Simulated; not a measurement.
# Scatterers in a linear Na chain, part 4 of 5

Aim: how strongly do single defects scatter electrons in this chain?

DFT PBE, plane waves, PAW; relaxation of a chain's period (the session's first sound run).

So far, conductance of the junction (G₀): step 5 (the open system, 14 atoms, spin collinear, defect CN placed …) 2.4e-4.

**7. Relaxation of the scattering region, 13 atoms, spin none, defect S placed at the side, top site**

This step: DFT PBE, plane waves, PAW; relaxation of a junction in a chain, ends held.

System of this step: linear Na chain, S placed at the side, top site. The cell holds 13 atoms: 12 Na and 1 S. Cell: a = 7.500 Å, b = 7.500 Å, c = 40.435 Å, α = 90.0°, β = 90.0°, γ = 90.0°. Regions: held atoms, 7 atoms (7 Na); free atoms, 6 atoms (5 Na and 1 S). Vacuum lies along a and b. The structure's axis is c.

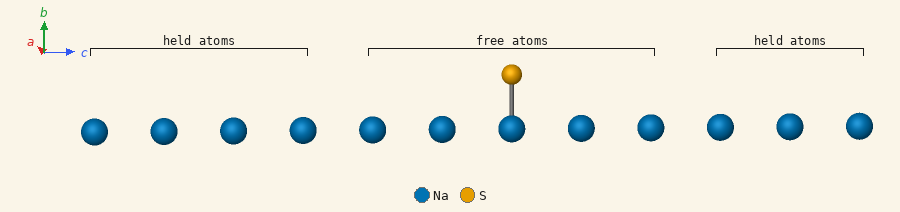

The cell of this step (sodium blue, sulfur orange).

6 atoms at the defect are free to relax, while 7 stay where the perfect chain has them, so that the ends still repeat as a lead.

input.yaml reads:

```yaml
crystal:
  lattice:
    - [7.5, 0.0, 0.0]
    - [0.0, 7.5, 0.0]
    - [0.0, 0.0, 40.4353613881]
  atoms:
    - { symbol: Na, position: [0.5, 0.5, 0.0] }
    - { symbol: Na, position: [0.5, 0.5, 0.083333333] }
    - { symbol: Na, position: [0.5, 0.5, 0.166666667] }
    - { symbol: Na, position: [0.5, 0.5, 0.25] }
    - { symbol: Na, position: [0.5, 0.5, 0.333333333] }
    - { symbol: Na, position: [0.5, 0.5, 0.416666667] }
    - { symbol: Na, position: [0.5, 0.5, 0.5] }
    - { symbol: Na, position: [0.5, 0.5, 0.583333333] }
    - { symbol: Na, position: [0.5, 0.5, 0.666666667] }
    - { symbol: Na, position: [0.5, 0.5, 0.75] }
    - { symbol: Na, position: [0.5, 0.5, 0.833333333] }
    - { symbol: Na, position: [0.5, 0.5, 0.916666667] }
    - { symbol: S, position: [0.5, 0.850493333, 0.5] }
kpoints:
  mp_grid: { grid: [1, 1, 2] }
scf:
  occupations: { method: fermi_dirac, width: 0.05 }
hamiltonian:
  xc: pbe
relax:
  constraints: [{ sites: [0, 1, 2, 3, 9, 10, 11] }]
  f_tol: 0.03
  max_steps: 40
```

The run is started by

```
> dft run input.yaml --threads 4 --pin off --max-ram 8192MiB --backend cpu --events-out ev --progress --plain --runs-dir out
```

Numbers of over 12 decimals in the logs are rounded to 6 here.

Log:

```text
[...]
Crystal: 13 atoms, lattice volume = 2274.489 Å³
Basis set: ecut = 420 eV, 44495 PW (Γ), exchange–correlation on 108×108×576 points (8 copies of the dense FFT grid, shifted against one another)
Bands: 70, of which v1, the nominal top of the filled ones, is band 57 counted from 1 (56 counted from 0)
Symmetry: 4 space group operations
[...]
k-points: 2
[...]
SCF iter   1: F=—  HF=-18732.879335 eV  |F-HF|=—  |Δ(HF+E_count)|=         —  Δρ=2.78e-3  dr2=4.94e0  ethr=1.77e-3  ⟨swp⟩=14.0  Hψ=768  notcnv=0  defer=1
[...]
SCF iter   8: F=-18732.717965 eV  HF=-18732.717966 eV  |F-HF|=8.20e-7  |Δ(HF+E_count)|=   3.14e-6  Δρ=4.89e-6  dr2=1.73e-6  ethr=1.97e-8  ⟨swp⟩=5.0  Hψ=412  notcnv=0
SCF 1 converged in 8 iterations: F = -18732.717965 eV  dr2 = 1.73e-6
[...]
relax step   1: F+E_penalty+E_count = -18732.71796543 eV  Δ(F+E_penalty+E_count) = +0.000e0 eV  max|allowed force component| = 8.428e-1 eV/Å  Δτ_max = 0.0000 Å  (8 SCF iters, dr2 threshold 2.25e-5 eV, accepted)
[...]
SCF iter   1: F=—  HF=-18732.939299 eV  |F-HF|=—  |Δ(HF+E_count)|=         —  Δρ=1.36e-3  dr2=1.55e-1  ethr=1.08e-4  ⟨swp⟩=1.0  Hψ=422  notcnv=0  defer=4
eigensolver tolerance schedule calibrated: the retry pair's looser diagonalisation under-reported the residual by θ = 0.20 (0.14/decade); ethr = c·dr2/N_el runs at the constant in force after the calibration composes with the one it found (an armed cap, an earlier calibration), c = 5.1e-2
[...]
SCF iter   2: F=—  HF=-18732.913297 eV  |F-HF|=—  |Δ(HF+E_count)|=   2.60e-2  Δρ=7.02e-4  dr2=1.81e-2  ethr=6.88e-5  ⟨swp⟩=3.5  Hψ=187  notcnv=0  defer=4
[...]
SCF iter   5: F=-18732.915651 eV  HF=-18732.915675 eV  |F-HF|=2.44e-5  |Δ(HF+E_count)|=   2.04e-5  Δρ=3.13e-5  dr2=4.10e-5  ethr=1.97e-8  ⟨swp⟩=4.0  Hψ=458  notcnv=0
SCF 2 converged in 5 iterations: F = -18732.915651 eV  dr2 = 4.10e-5
relax step   2: F+E_penalty+E_count = -18732.91565102 eV  Δ(F+E_penalty+E_count) = -1.977e-1 eV  max|allowed force component| = 6.714e-1 eV/Å  Δτ_max = 0.1915 Å  (5 SCF iters, dr2 threshold 4.44e-5 eV, accepted)
SCF iter   1: F=—  HF=-18733.167698 eV  |F-HF|=—  |Δ(HF+E_count)|=         —  Δρ=1.37e-3  dr2=1.11e-1  ethr=1.75e-3  ⟨swp⟩=4.0  Hψ=271  notcnv=0  defer=4
[...]
SCF iter   6: F=-18733.147079 eV  HF=-18733.147088 eV  |F-HF|=8.90e-6  |Δ(HF+E_count)|=   8.46e-6  Δρ=7.94e-6  dr2=1.19e-5  ethr=2.47e-8  ⟨swp⟩=4.0  Hψ=434  notcnv=0
SCF 3 converged in 6 iterations: F = -18733.147079 eV  dr2 = 1.19e-5
relax step   3: F+E_penalty+E_count = -18733.14707883 eV  Δ(F+E_penalty+E_count) = -2.314e-1 eV  max|allowed force component| = 5.511e-1 eV/Å  Δτ_max = 0.1972 Å  (6 SCF iters, dr2 threshold 2.82e-5 eV, accepted)
[... from here on, the SCF cycles and remarks between the steps are left out ...]
relax step   4: F+E_penalty+E_count = -18733.41384274 eV  Δ(F+E_penalty+E_count) = -2.668e-1 eV  max|allowed force component| = 4.979e-1 eV/Å  Δτ_max = 0.1929 Å  (5 SCF iters, dr2 threshold 1.00e-4 eV, accepted)
relax step   5: F+E_penalty+E_count = -18733.70635881 eV  Δ(F+E_penalty+E_count) = -2.925e-1 eV  max|allowed force component| = 4.631e-1 eV/Å  Δτ_max = 0.1911 Å  (5 SCF iters, dr2 threshold 1.00e-4 eV, accepted)
relax step   6: F+E_penalty+E_count = -18734.00952339 eV  Δ(F+E_penalty+E_count) = -3.032e-1 eV  max|allowed force component| = 5.602e-1 eV/Å  Δτ_max = 0.1936 Å  (5 SCF iters, dr2 threshold 1.00e-4 eV, accepted)
relax step   7: F+E_penalty+E_count = -18734.36985124 eV  Δ(F+E_penalty+E_count) = -3.603e-1 eV  max|allowed force component| = 6.223e-1 eV/Å  Δτ_max = 0.1948 Å  (6 SCF iters, dr2 threshold 1.00e-4 eV, accepted)
relax step   8: F+E_penalty+E_count = -18734.69498748 eV  Δ(F+E_penalty+E_count) = -3.251e-1 eV  max|allowed force component| = 5.812e-1 eV/Å  Δτ_max = 0.1949 Å  (5 SCF iters, dr2 threshold 1.00e-4 eV, accepted)
relax step   9: F+E_penalty+E_count = -18734.96361616 eV  Δ(F+E_penalty+E_count) = -2.686e-1 eV  max|allowed force component| = 4.053e-1 eV/Å  Δτ_max = 0.1964 Å  (6 SCF iters, dr2 threshold 1.00e-4 eV, accepted)
relax step  10: F+E_penalty+E_count = -18735.12245241 eV  Δ(F+E_penalty+E_count) = -1.588e-1 eV  max|allowed force component| = 2.022e-1 eV/Å  Δτ_max = 0.2000 Å  (6 SCF iters, dr2 threshold 7.99e-5 eV, accepted)
relax step  11: F+E_penalty+E_count = -18735.18945123 eV  Δ(F+E_penalty+E_count) = -6.700e-2 eV  max|allowed force component| = 1.268e-1 eV/Å  Δτ_max = 0.1883 Å  (6 SCF iters, dr2 threshold 1.02e-5 eV, accepted)
relax step  12: F+E_penalty+E_count = -18735.20217839 eV  Δ(F+E_penalty+E_count) = -1.273e-2 eV  max|allowed force component| = 2.969e-2 eV/Å  Δτ_max = 0.1781 Å  (6 SCF iters, dr2 threshold 4.00e-6 eV, accepted)
relax step  13: F+E_penalty+E_count = -18735.20217979 eV  Δ(F+E_penalty+E_count) = -1.392e-6 eV  max|allowed force component| = 3.016e-2 eV/Å  Δτ_max = 0.0000 Å  (4 SCF iters, accepted)
relax step  14: F+E_penalty+E_count = -18735.20472491 eV  Δ(F+E_penalty+E_count) = -2.545e-3 eV  max|allowed force component| = 9.874e-3 eV/Å  Δτ_max = 0.0803 Å  (7 SCF iters, accepted)
relax step  15: F+E_penalty+E_count = -18735.20825314 eV  Δ(F+E_penalty+E_count) = -3.528e-3 eV  max|allowed force component| = 5.076e-2 eV/Å  Δτ_max = 0.1968 Å  (8 SCF iters, accepted)
relax step  16: F+E_penalty+E_count = -18735.21109079 eV  Δ(F+E_penalty+E_count) = -2.838e-3 eV  max|allowed force component| = 3.026e-2 eV/Å  Δτ_max = 0.1932 Å  (8 SCF iters, accepted)
relax step  17: F+E_penalty+E_count = -18735.21290596 eV  Δ(F+E_penalty+E_count) = -1.815e-3 eV  max|allowed force component| = 8.454e-3 eV/Å  Δτ_max = 0.1941 Å  (8 SCF iters, accepted)
relax step  18: F+E_penalty+E_count = -18735.21376707 eV  Δ(F+E_penalty+E_count) = -8.611e-4 eV  max|allowed force component| = 9.025e-3 eV/Å  Δτ_max = 0.1533 Å  (8 SCF iters, accepted)
SCF iter   1: F=—  HF=-18735.236848 eV  |F-HF|=—  |Δ(HF+E_count)|=         —  Δρ=1.14e-3  dr2=9.74e-2  ethr=8.46e-4  ⟨swp⟩=4.0  Hψ=316  notcnv=0  defer=3
[...]
SCF iter   8: F=-18735.214729 eV  HF=-18735.214729 eV  |F-HF|=1.43e-8  |Δ(HF+E_count)|=   2.03e-8  Δρ=1.00e-6  dr2=6.03e-8  ethr=8.77e-11  ⟨swp⟩=3.0  Hψ=588  notcnv=0
SCF 19 converged in 8 iterations: F = -18735.214729 eV  dr2 = 6.03e-8
relax step  19: F+E_penalty+E_count = -18735.21472892 eV  Δ(F+E_penalty+E_count) = -9.619e-4 eV  max|allowed force component| = 8.861e-3 eV/Å  Δτ_max = 0.1595 Å  (8 SCF iters, accepted)
SCF converged after 8 iterations
Free energy (F): -18735.214729 eV
[...]
Internal energy: -18735.151565 eV  (E = F + TS)
E sigma→0 (E₀):  -18735.183147 eV
Entropy (-TS):   -0.063164 eV (-4.859 meV/atom)
Fermi energy:    -2.116665 eV
[...]
--- Forces (eV/Å), atoms counted from 1 ---
  atom   1  Na     0.00000000     0.00001349     0.00000000
  atom   2  Na     0.00000000    -0.00032460    -0.00275609
  atom   3  Na     0.00000000     0.00246611     0.00730713
  atom   4  Na    -0.00000000     0.00477319     0.13016163
  atom   5  Na     0.00000000    -0.00439208     0.00749170
  atom   6  Na     0.00000000    -0.00085309    -0.00886087
  atom   7  Na     0.00000000     0.00052189     0.00000000
  atom   8  Na     0.00000000    -0.00085309     0.00886087
  atom   9  Na     0.00000000    -0.00439208    -0.00749170
  atom  10  Na     0.00000000     0.00477319    -0.13016163
  atom  11  Na     0.00000000     0.00246611    -0.00730713
  atom  12  Na     0.00000000    -0.00032460     0.00275609
  atom  13  S      0.00000000    -0.00380522     0.00000000
  max |Σ_I F_I| component: 6.92e-5 eV/Å
--- Relaxed structure (19 steps of the walk, 19 accepted, 0 SCFs on fresh bases) ---
  F+E_penalty+E_count = -18735.21472892 eV   max|allowed force component| = 8.861e-3 eV/Å
  atoms:
    - { symbol: Na, position: [0.5, 0.5, 0.0] }
    - { symbol: Na, position: [0.5, 0.5, 0.083333333] }
    - { symbol: Na, position: [0.5, 0.5, 0.166666667] }
    - { symbol: Na, position: [0.5, 0.5, 0.25] }
    - { symbol: Na, position: [0.5, 0.603224, 0.339959] }
    - { symbol: Na, position: [0.5, 0.563290, 0.437848] }
    - { symbol: Na, position: [0.5, 0.166981, 0.5] }
    - { symbol: Na, position: [0.5, 0.563290, 0.562152] }
    - { symbol: Na, position: [0.5, 0.603224, 0.660041] }
    - { symbol: Na, position: [0.5, 0.5, 0.750000] }
    - { symbol: Na, position: [0.5, 0.5, 0.833333] }
    - { symbol: Na, position: [0.5, 0.5, 0.916666667] }
    - { symbol: S, position: [0.5, 0.502982, 0.5] }
```

Run time: 77 s. Hardware: 4 threads of Intel Xeon Platinum 8259CL at 2.50GHz (Skylake/Cascade Lake), shared host; peak memory 2.1 GiB; 4.8 min of CPU time.

The steps of the relaxation:

```csv
step,energy less that of the first step (eV),largest force component (eV/Å)
1,0.0000,0.8428
2,-0.1977,0.6714
3,-0.4291,0.5511
4,-0.6959,0.4979
5,-0.9884,0.4631
6,-1.2916,0.5602
7,-1.6519,0.6223
8,-1.9770,0.5812
9,-2.2457,0.4053
10,-2.4045,0.2022
11,-2.4715,0.1268
12,-2.4842,0.0297
13,-2.4842,0.0302
14,-2.4868,0.0099
15,-2.4903,0.0508
16,-2.4931,0.0303
17,-2.4949,0.0085
18,-2.4958,0.0090
19,-2.4968,0.0089
```

The run keeps the 4 symmetry operations that it works with, so distortions that break them were not tested.

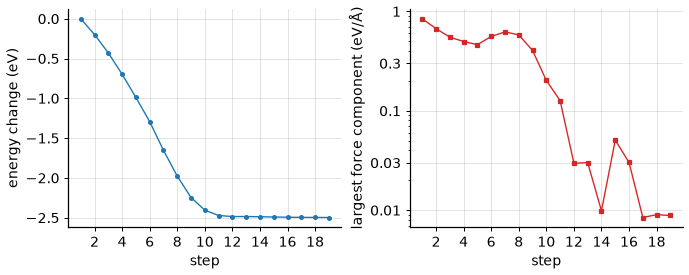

Energy and largest force along the relaxation.

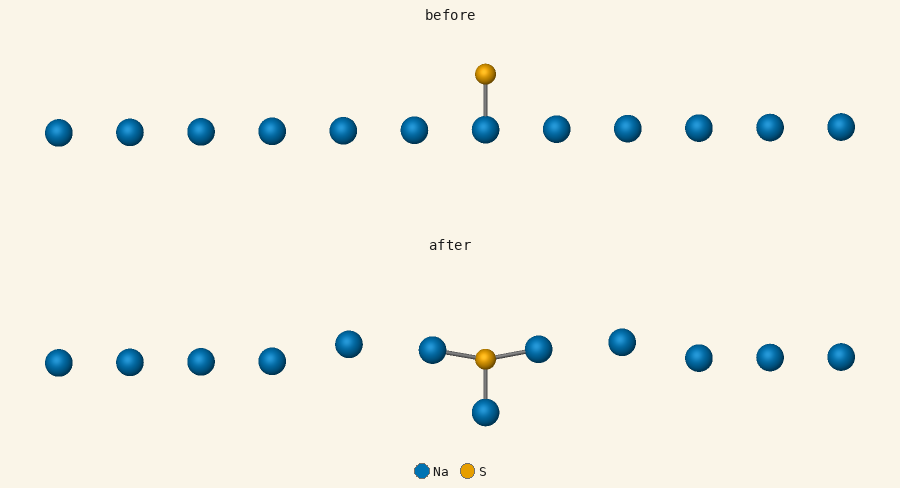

Before and after, at one scale.

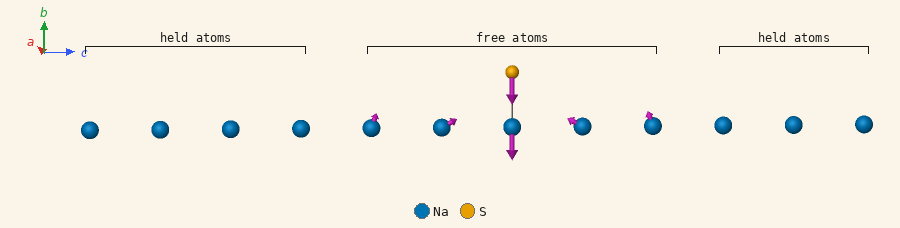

Displacements in the relaxation, scaled; the longest in the cell stands for 2.61 Å.

The atoms that moved most (Å):

```csv
atom,dx,dy,dz,length
S13,0.000,-2.606,0.000,2.606
Na7,0.000,-2.498,0.000,2.498
Na8,0.000,0.475,-0.856,0.979
Na6,0.000,0.475,0.856,0.979
Na9,0.000,0.774,-0.268,0.819
Na5,0.000,0.774,0.268,0.819
```

Final coordinates:

```cif
data_structure
_symmetry_space_group_name_H-M 'P 1'
_symmetry_Int_Tables_number 1
_cell_length_a 7.5000
_cell_length_b 7.5000
_cell_length_c 40.4354
_cell_angle_alpha 90.000
_cell_angle_beta 90.000
_cell_angle_gamma 90.000
_cell_volume 2274.49
loop_
_atom_site_label
_atom_site_type_symbol
_atom_site_fract_x
_atom_site_fract_y
_atom_site_fract_z
_atom_site_occupancy
Na1 Na 0.50000 0.50000 0.00000 1
Na2 Na 0.50000 0.50000 0.08333 1
Na3 Na 0.50000 0.50000 0.16667 1
Na4 Na 0.50000 0.50000 0.25000 1
Na5 Na 0.50000 0.60322 0.33996 1
Na6 Na 0.50000 0.56329 0.43785 1
Na7 Na 0.50000 0.16698 0.50000 1
Na8 Na 0.50000 0.56329 0.56215 1
Na9 Na 0.50000 0.60322 0.66004 1
Na10 Na 0.50000 0.50000 0.75000 1
Na11 Na 0.50000 0.50000 0.83333 1
Na12 Na 0.50000 0.50000 0.91667 1
S13 S 0.50000 0.50298 0.50000 1
```

Numbers from this step:

* energy at zero smearing: -18735.1831 eV

The largest force component on a free atom ends at 0.009 eV/Å, under the limit of 0.03. S ends nearest to Na at 2.52 Å, Na at 2.55 Å and Na at 2.55 Å. 5 atoms of the wire itself, hydrogen apart, moved by over 0.45 Å, up to 2.50 Å.

**8. Transmission, 13 atoms, spin none, defect S placed at the side, top site**

This step: DFT PBE, plane waves, PAW; transmission of a junction in a chain.

The transmission is computed for this geometry, without spin, unlike the transmission run before.

input.yaml reads:

```yaml
crystal:
  lattice:
    - [7.5, 0.0, 0.0]
    - [0.0, 7.5, 0.0]
    - [0.0, 0.0, 40.4353613881]
  atoms:
    - { symbol: Na, position: [0.5, 0.5, 0.0] }
    - { symbol: Na, position: [0.5, 0.5, 0.083333333] }
    - { symbol: Na, position: [0.5, 0.5, 0.166666667] }
    - { symbol: Na, position: [0.5, 0.5, 0.25] }
    - { symbol: Na, position: [0.5, 0.6032243438, 0.3399591546] }
    - { symbol: Na, position: [0.5, 0.5632901131, 0.4378476789] }
    - { symbol: Na, position: [0.5, 0.1669805784, 0.5] }
    - { symbol: Na, position: [0.5, 0.5632901131, 0.5621523211] }
    - { symbol: Na, position: [0.5, 0.6032243438, 0.6600408454] }
    - { symbol: Na, position: [0.5, 0.5, 0.75] }
    - { symbol: Na, position: [0.5, 0.5, 0.833333333] }
    - { symbol: Na, position: [0.5, 0.5, 0.916666667] }
    - { symbol: S, position: [0.5, 0.502982102, 0.5] }
kpoints:
  mp_grid: { grid: [1, 1, 3] }
scf:
  occupations: { method: fermi_dirac, width: 0.05 }
hamiltonian:
  xc: pbe
output:
  transmission:
    e_range: [-2, 2]
    de: 0.035
    kmesh: [1, 1]
    reduced_basis: true
    leads: [[11, 0]]
  dos: { projected: true, e_range: [-4, 3] }
  write_potential: true
  write_density: true
  volumetric_format: npy
```

Log:

```text
[...]
Crystal: 13 atoms, lattice volume = 2274.489 Å³
Basis set: ecut = 420 eV, 44495 PW (Γ)
Bands: 70, of which v1, the nominal top of the filled ones, is band 57 counted from 1 (56 counted from 0)
Symmetry: 4 space group operations
[...]
k-points: 2 of 3
[...]
SCF iter   1: F=—  HF=-18735.269786 eV  |F-HF|=—  |Δ(HF+E_count)|=         —  Δρ=1.59e-3  dr2=5.37e-1  ethr=1.77e-3  ⟨swp⟩=12.5  Hψ=813  notcnv=0  defer=4
[...]
SCF iter   9: F=-18735.216714 eV  HF=-18735.216714 eV  |F-HF|=4.57e-9  |Δ(HF+E_count)|=   1.54e-7  Δρ=8.54e-7  dr2=2.04e-8  ethr=8.77e-11  ⟨swp⟩=23.0  Hψ=544  notcnv=0
SCF 1 converged in 9 iterations: F = -18735.216714 eV  dr2 = 2.04e-8
[...]
transmission: 51 of 306 steps passed
transmission: 102 of 306 steps passed
[...]
transmission: 306 of 306 steps passed
WARN: The input density's exchange-correlation potential varies sharply where the density is thin. Do not read a vacuum level from v_tot or v_xc, or from such a field of the output density. On a cell that repeats whose density bears no net charge and no dipole along the vacuum's axis use v_es (v_loc + v_h of the components); under efield.dipole_correction with no amplitude use v_es + v_field, which holds any external [...]
SCF converged after 9 iterations
Free energy (F): -18735.216714 eV
[...]
Internal energy: -18735.158510 eV  (E = F + TS)
E sigma→0 (E₀):  -18735.187612 eV
Entropy (-TS):   -0.058204 eV (-4.477 meV/atom)
Fermi energy:    -2.114914 eV
[...]
--- Band table (eV) ---
  k-point 0: bands = [... 53 lower, -2.7960, -2.6415, -2.4196, -2.2814, -1.9231, -1.7612, -1.2296, -1.2008, ... 9 higher]
  k-point 1: bands = [... 53 lower, -2.8001, -2.6269, -2.4592, -2.2175, -2.0164, -1.6393, -1.4273, -0.9957, ... 9 higher]
--- Transmission ---
  basis      : 497 plane waves across, 51 finite elements along
  points     : 1, standing for a mesh of 1 x 1
[...]
filled         : 6.3 meV under the level at which it is neutral
    channels       : 1.000000e0 a spin
[...]
junction   : crystal 0 to crystal 0, 1.68 to 38.75 Å
    transmission   : 3.879633e-1 a spin
    error estimate : 1.028453e-4 a spin from the reduction of the transverse basis, at the most 2.007825e-4 at 1.255000 eV
    conductance    : 5.3172e13 S/m² at 300 K (5.3155e13 on every other energy)
[...]
resistance     : 1.1547e-2 Ω µm² beyond half of each lead's own
```

Elapsed: 25 s, on 4 threads; peak memory 1.9 GiB; 89 s of CPU time.

This step gave:

```
energy at zero smearing                                      : -18735.1876 eV
transmission at the energy nearest the Fermi level, one spin : 0.3880
step of the lead's Hamiltonian                               : 76 meV
conductance of the junction                                  : 0.3860 G₀
```

Table of transmission, one spin by energy, zero at the Fermi level:

```csv
energy (eV),"transmission, one spin"
-2.000,0
-1.790,0
-1.615,0
-1.405,0
-1.195,0
-0.985,0
-0.810,3.3e-4
-0.600,0.0110
-0.390,0.105
-0.215,0.276
-0.005,0.388
0.205,0.411
0.415,0.598
0.590,0.871
0.800,1.000
1.010,0.944
1.185,0.861
1.395,0.671
1.605,0.376
1.815,0.149
```

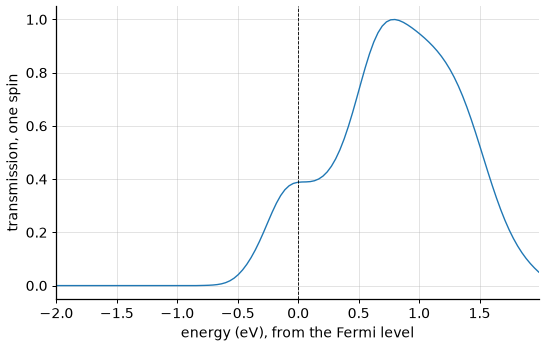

Transmission, one spin, plotted against energy.

The open channels of the lead, one spin by energy, zero at the Fermi level:

```csv
energy (eV),"open channels of the lead, one spin"
-0.985,0
-0.810,1
-0.600,1
-0.390,1
-0.215,1
-0.005,1
0.205,1
0.415,1
0.590,1
0.800,1
1.010,1
1.185,1
1.395,1
1.605,1
1.815,1
```

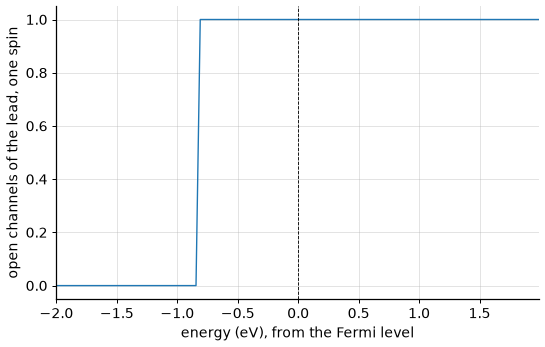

Open channels of the lead, one spin against energy.

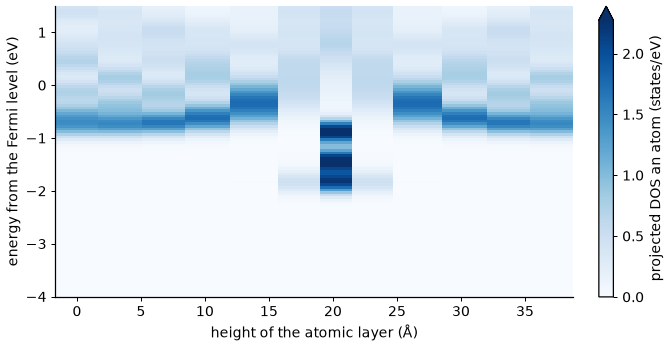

Projected DOS an atom over height of the atomic layer and energy from the Fermi level. Layers: Na Na Na Na Na Na NaS Na Na Na Na Na (hydrogen named only where alone); broadened by a Gaussian of 0.15 eV, since few k-points sample the long cell.

The conductance is 0.386 G₀, with 1 channel a spin open in the lead. The lead's Hamiltonian steps by 76.0 meV, which the program calls too much for a lead.

(Part 4 of 5 ends here.)

[Logs are printed without paths, hosts, clocks, repeated set-up lines and the standing remarks that a program may print on its own settings, such as how far it seeks lower states.]

[Hosts, paths, dates, database ids (printed as entryN), source tags and the programs' standing remarks are cut or masked in the printed files.]
